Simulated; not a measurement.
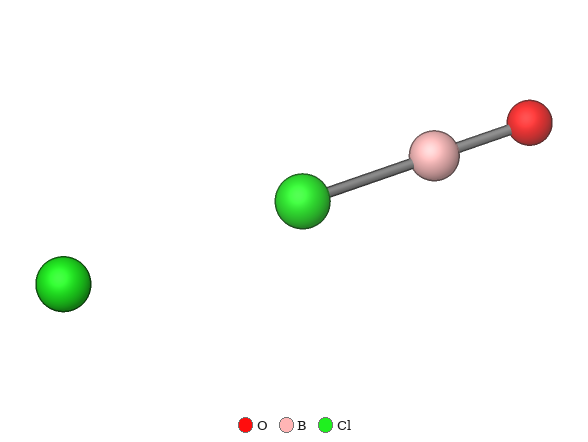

State: charge −1, singlet. Computed geometry: PBE0-D4/def2-TZVPD optimisation. No frequency run is at hand to confirm it as a minimum. Level of theory: RKS PBE0-D4/def2-TZVPPD.

**What is the HOMO energy (Kohn–Sham orbital)?**

−1.76 eV.

Time and hardware: the PBE0-D4/def2-TZVPPD run behind this (4 atoms in its input) needed 2.9 s of wall time on 2 threads of Arm Neoverse V2. The host was shared with other jobs. The program was a development build.
